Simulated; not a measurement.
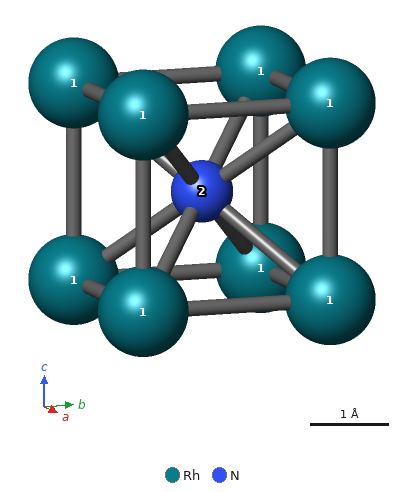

*The structure as given in the input (ball-and-stick view of the cell of the calculation, seen slightly off an axis; atoms are numbered from 1 in the order of the input).*

Near neighbours in the crystal (not all of them lie inside the picture): Rh has 8 N at 2.24 Å and 6 Rh at 2.59 Å; N has 8 Rh at 2.24 Å.

# RhN: single-point calculation

The run: single-point calculation of RhN (Pm-3m, 2 atoms in the cell). Method and program: DFT, r2SCAN, PAW with the program's default frozen-core files, scalar-relativistic, no spin polarisation.

Its volume is 0.89 times that of the source entry. It belongs to a series of runs on one base structure; here: volume scaled by 0.888, to set the pressure. Figures and captions count atoms from 1; the log counts them from 0 in places.

The input
```yaml
crystal:
  lattice:
    - [2.5865592909, 0.0, 0.0]
    - [0.0, 2.5865592909, 0.0]
    - [0.0, 0.0, 2.5865592909]
  atoms:
    - { symbol: Rh, position: [0.0, 0.0, 0.0] }
    - { symbol: "N", position: [0.5, 0.5, 0.5] }
kpoints:
  mp_grid: { grid: [15, 15, 15] }
scf:
  occupations: { method: fermi_dirac, width: 0.1 }
hamiltonian:
  xc: r2scan
  pseudopotentials: { kind: paw }
output:
  forces: true
  stress: true
  eigenvalues: true
  write_density: true
  write_potential: true
  elf: true
  volumetric_format: npy
```

Machine: 2 threads of Arm Neoverse V2, 24 GiB of memory available, shared host.

Command:
```bash
dft run input.yaml --threads 2 --pin off --max-ram 5120MiB --backend cpu --events-out ev --progress --plain --runs-dir out
```

Output
```
Engine: dft, aarch64-unknown-linux-gnu
Pseudopotentials: kind: paw
Pseudopotential: Rh, paw, valence charge 17, recommended cutoff 500 eV (meta_gga), Rh.paw
Pseudopotential: N, paw, valence charge 5, recommended cutoff 500 eV (meta_gga), N.paw
Functional definition: r2SCAN
  parameter k0 = 0.174
  parameter k1 = 0.065
  parameter a1 = 4.9479
  exchange = r2scan_x(k0 = k0, k1 = k1, a1 = a1)
  correlation = r2scan_c
Crystal: 2 atoms, lattice volume = 17.305 Å³
Basis set: ecut = 500 eV, 461 PW (Γ), exchange–correlation on 80×80×80 points (64 copies of the dense FFT grid, shifted against one another)
Bands: 15, of which v1, the nominal top of the filled ones, is band 11 counted from 1 (10 counted from 0)
Symmetry: 48 space group operations
Space group: Pm-3m (ITA 221), of the structure as read, at distance tolerance 2.6e-5 Å
k-points: 120 of 3375
Non-local potential: Rh, projectors of the file, l = 0: 3, l = 1: 2, l = 2: 2, l = 3: 1
Non-local potential: N, projectors of the file, l = 0: 2, l = 1: 2, l = 2: 1
PAW form: soft (Blöchl's): semilocal exchange-correlation on the pseudo side does not see the compensation charge
PAW frozen core: Rh, regenerated for the run's functional (the file was generated under x = pbe(κ = 0.804, μ = 0.2195149727645171), c = pbe(β = 0.06672455060314922))
PAW frozen core: N, regenerated for the run's functional (the file was generated under x = pbe(κ = 0.804, μ = 0.2195149727645171), c = pbe(β = 0.06672455060314922))
PAW one-centre angular grid: Rh, 590 points (default); XC on 160 Gauss nodes
PAW one-centre angular grid: N, 302 points (default); XC on 160 Gauss nodes
Initial density: superposition of atomic densities (neutral atoms: chi_scale 0, normalization atom), corrected by the library's trained network
Initial wavefunctions: pseudopotential atomic-orbital guess
Functional: x = r2scan, c = r2scan; τ floored in thin density (d = 2e-4 eV/Å³)
SCF iter   1: F=—  HF=-6797.153109 eV  |F-HF|=—  |Δ(HF+E_count)|=         —  Δρ=1.52e-2  dr2=1.20e-2  dr2_τ=4.74e-2  ethr=1.77e-3  ⟨swp⟩=4.9  Hψ=8895  notcnv=0
preconditioner: auto → none  [metal: Δε(μ)=0.008 eV  Ē_g=13.041 eV  σ=0.100 eV  W_gap=0.02  n_scr=6 (ndim 8)  ℏωp=33.4 eV  f_vac=0.000  D(μ)=1.72/eV (n_scr^D=26)  sad-step TF]
SCF iter   2: F=—  HF=-6797.210449 eV  |F-HF|=—  |Δ(HF+E_count)|=   5.73e-2  Δρ=7.93e-3  dr2=3.05e-3  dr2_τ=3.80e-4  ethr=5.47e-5  ⟨swp⟩=2.0  Hψ=4079  notcnv=0  defer=1
SCF iter   3: F=—  HF=-6797.211736 eV  |F-HF|=—  |Δ(HF+E_count)|=   1.29e-3  Δρ=2.12e-3  dr2=2.65e-4  dr2_τ=9.65e-5  ethr=1.39e-5  ⟨swp⟩=2.0  Hψ=2664  notcnv=0  defer=1
SCF iter   4: F=—  HF=-6797.211772 eV  |F-HF|=—  |Δ(HF+E_count)|=   3.62e-5  Δρ=2.19e-4  dr2=4.48e-6  dr2_τ=1.80e-6  ethr=1.21e-6  ⟨swp⟩=2.4  Hψ=2953  notcnv=0  defer=1
SCF iter   5: F=—  HF=-6797.211779 eV  |F-HF|=—  |Δ(HF+E_count)|=   6.35e-6  Δρ=3.17e-4  dr2=1.77e-5  dr2_τ=1.82e-6  ethr=2.03e-8  ⟨swp⟩=2.0  Hψ=3170  notcnv=0  defer=1
SCF iter   6: F=—  HF=-6797.211777 eV  |F-HF|=—  |Δ(HF+E_count)|=   1.67e-6  Δρ=1.37e-4  dr2=3.56e-6  dr2_τ=3.17e-7  ethr=2.03e-8  ⟨swp⟩=2.0  Hψ=2657  notcnv=0  defer=1
SCF iter   7: F=—  HF=-6797.211777 eV  |F-HF|=—  |Δ(HF+E_count)|=   4.05e-7  Δρ=4.04e-5  dr2=2.74e-7  dr2_τ=7.65e-9  ethr=1.62e-8  ⟨swp⟩=1.1  Hψ=1845  notcnv=0  defer=1
SCF iter   8: F=-6797.211777 eV  HF=-6797.211777 eV  |F-HF|=3.40e-9  |Δ(HF+E_count)|=   2.02e-8  Δρ=6.22e-6  dr2=5.95e-9  dr2_τ=2.92e-10  ethr=4.55e-10  ⟨swp⟩=8.6  Hψ=11307  notcnv=0
SCF 1 converged in 8 iterations: F = -6797.211777 eV  dr2 = 5.95e-9
  greatest PAW one-centre occupation: 1.002 electrons in one spin orbital (limit 2), on the Rh atom at site 0 (counted from 0), in its partial waves of l = 1
```

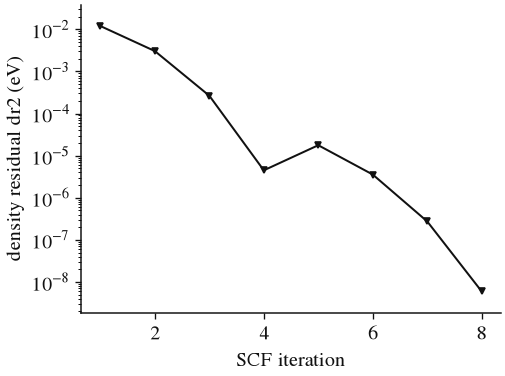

*Convergence of the self-consistent field: density residual dr2 against the SCF iteration.*

The residual comes down, with one marked jump up, by a factor of about 4, at step 5.

```
SCF converged after 8 iterations
Free energy (F): -6797.211777 eV
Harris-Foulkes:  -6797.211777 eV  (|F-HF|=3.40e-9)
Internal energy: -6797.154861 eV  (E = F + TS)
E sigma→0 (E₀):  -6797.183319 eV
Entropy (-TS):   -0.056916 eV (-28.458 meV/atom)
Fermi energy:    23.145725 eV
--- Per-component energies (eV) ---
  E_band       = -37.602275
  E_kinetic    = 707.643799
  E_local      = -1596.742595  (includes V_loc(G=0)·N_el)
  E_nonlocal   = 404.860939
  E_hartree    = 557.705575
  E_xc         = -277.373943
  E_vxc        = -399.586980  (∫ρ·V_xc dr)
  E_paw        = -3733.472184  (= ΣΔE_a)
  E_vpaw       = -294.951583  (= ΣTr[D̂ρ^β])
  E_aug_tail   = 0.000665  (compensation charges beyond the density's cutoff)
  E_vtau       = 25.761925  (kinetic-family band-sum trace: ∫τ·v_τ [+ j·A + Jᵃ·Aᵃ] dr)
  E_ewald      = -2859.377593
  E_core_change = -0.399524  (= ΣΔE_core)
  E_smearing   = -0.056916  (= −TS)
  E_closure    = 0.000000  (closes the sum)
  Σ components = -6797.211777   (vs F -6797.211777, Δ=0.00e0)
--- Forces (eV/Å), atoms counted from 1 ---
  atom   1  Rh    -0.00000000     0.00000000    -0.00000000
  atom   2  N      0.00000000    -0.00000000    -0.00000000
  max |Σ_I F_I| component: 6.25e-30 eV/Å
--- Stress (GPa, compression-positive) ---
       45.779119      -0.000000       0.000000
        0.000000      45.779119      -0.000000
        0.000000       0.000000      45.779119
  P = ⅓ Tr σ = 45.7791 GPa (457.791 kbar)
--- Band table (eV; the first three rows and the last of 120) ---
  k-point 0: bands = ["-58.8502", "-25.6656", "-25.6656", "-25.6656", "3.7501", "16.4337", "16.4337", "20.9172", "20.9172", "20.9172", "22.0064", "22.0064", "22.0064", "28.7374", "41.9075"]
  k-point 1: bands = ["-58.8472", "-25.6942", "-25.6630", "-25.6630", "3.8319", "16.4387", "16.4635", "20.4654", "20.4654", "20.7527", "22.0180", "22.4692", "22.4692", "28.9922", "41.4895"]
  k-point 2: bands = ["-58.8388", "-25.7747", "-25.6558", "-25.6558", "4.0706", "16.3440", "16.5487", "19.7447", "19.7447", "20.4871", "22.0510", "23.2249", "23.2249", "29.6309", "40.4893"]
  k-point 119: bands = ["-58.6528", "-26.1267", "-26.1257", "-26.1257", "8.5542", "13.2780", "13.2780", "13.4963", "23.6492", "23.6492", "26.2122", "26.5236", "26.5236", "32.0512", "32.2249"]
```

File rho_z.tsv
```
# z_ang	rho[e/angstrom^3]
# format = dft-planar-average/11
# lattice	2.586559291	0.000000000	0.000000000
# lattice	0.000000000	2.586559291	0.000000000
# lattice	0.000000000	0.000000000	2.586559291
# sites	2
# site	45	0.000000000	0.000000000	0.000000000
# site	7	1.293279645	1.293279645	1.293279645
0.000000	2.387257e0
0.129328	2.273255e0
0.258656	1.972971e0
0.387984	1.580757e0
0.517312	1.198844e0
0.646640	9.116980e-1
0.775968	7.655494e-1
0.905296	7.513204e-1
1.034624	7.982799e-1
1.163952	8.395773e-1
1.293280	8.546679e-1
1.422608	8.395773e-1
1.551936	7.982799e-1
1.681264	7.513204e-1
1.810592	7.655494e-1
1.939919	9.116980e-1
2.069247	1.198844e0
2.198575	1.580757e0
2.327903	1.972971e0
2.457231	2.273255e0
```

File v_z.tsv
```
# z_ang	v_es[eV]	v_tot[eV]
# format = dft-planar-average/11
# xc	r2scan
# density_cutoff_ev	2000
# datasets	Rh=:simpson_from_first_knot:soft:shift=0	N=:simpson_from_first_knot:soft:shift=0
# lattice	2.586559291	0.000000000	0.000000000
# lattice	0.000000000	2.586559291	0.000000000
# lattice	0.000000000	0.000000000	2.586559291
# sites	2
# site	45	0.000000000	0.000000000	0.000000000
# site	7	1.293279645	1.293279645	1.293279645
0.000000	-2.329298e0	-1.996765e1
0.129328	-1.557715e0	-1.892131e1
0.258656	6.794087e-1	-1.629669e1
0.387984	4.103328e0	-1.238643e1
0.517312	8.182790e0	-7.577501e0
0.646640	1.177450e1	-3.399534e0
0.775968	1.386693e1	-8.135527e-1
0.905296	1.426523e1	-2.642829e-1
1.034624	1.346780e1	-8.952454e-1
1.163952	1.250437e1	-1.725726e0
1.293280	1.212228e1	-2.253491e0
1.422608	1.250437e1	-1.725726e0
1.551936	1.346780e1	-8.952454e-1
1.681264	1.426523e1	-2.642829e-1
1.810592	1.386693e1	-8.135527e-1
1.939919	1.177450e1	-3.399534e0
2.069247	8.182790e0	-7.577501e0
2.198575	4.103328e0	-1.238643e1
2.327903	6.794087e-1	-1.629669e1
2.457231	-1.557715e0	-1.892131e1
```

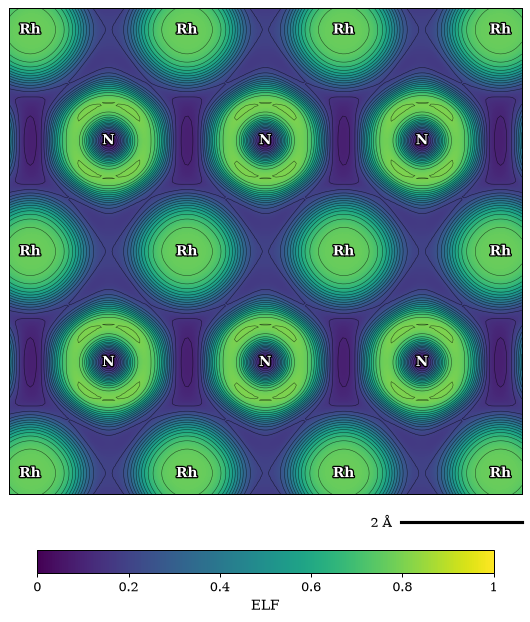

*ELF on the (011) plane of the conventional cell.*

The plane passes through Rh and N nuclei. Rh–N (2.24 Å): the ELF peaks at about 0.80 in the valence shell of N, 0.6 Å from its nucleus, and drops to about 0.20 between the two atoms; no shared pair; the contact is polar. Rh–Rh (2.59 Å): the ELF is about 0.20 at the midpoint (no shared electron pair). The strong features right at Rh lie inside the PAW spheres (semicore, d or f shells) and say nothing about bonding. Core electrons are frozen (PAW), so the fields are smoothed inside the atomic spheres.

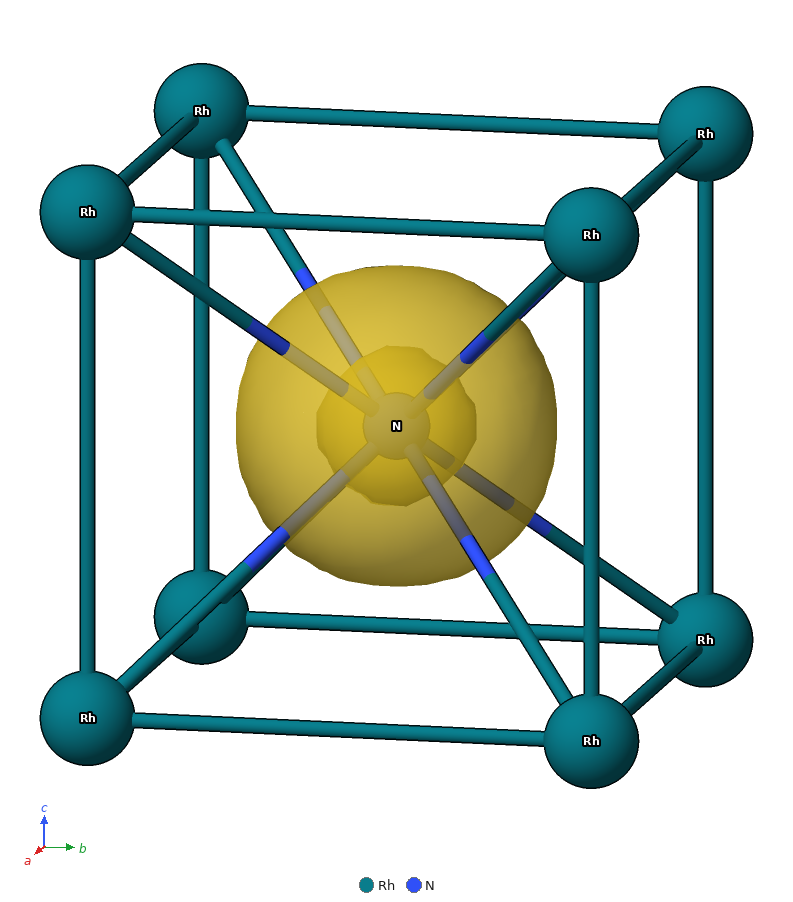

*Isosurface of the ELF at 0.65 (yellow), seen slightly off an axis. Core shells and regions of very low density are left out. Sticks mark near contacts. The outline is the cell set on symmetry axes.*

Profiles from the grid: Rh–N (2.24 Å): the ELF peaks at about 0.80 in the valence shell of N, 0.6 Å from its nucleus, and drops to about 0.20 between the two atoms; a polar contact without a shared pair, in a metal. Rh–Rh (2.59 Å): the ELF is about 0.20 at the midpoint (no shared electron pair).

Summary

```tsv
quantity	value
outcome	converged
space group (tolerance 0.01 Å)	Pm-3m (221)
electrons treated	22
free energy	−6797.2118 eV
Fermi energy	23.146 eV
pressure	45.78 GPa
largest force (length of the vector)	under 0.001 eV/Å
wall time	2.5 s (CPU time 4.8 s)
peak memory	0.35 GiB
```

Notes

The cell is under a pressure of 46 GPa at this level, so it is not at its equilibrium volume.
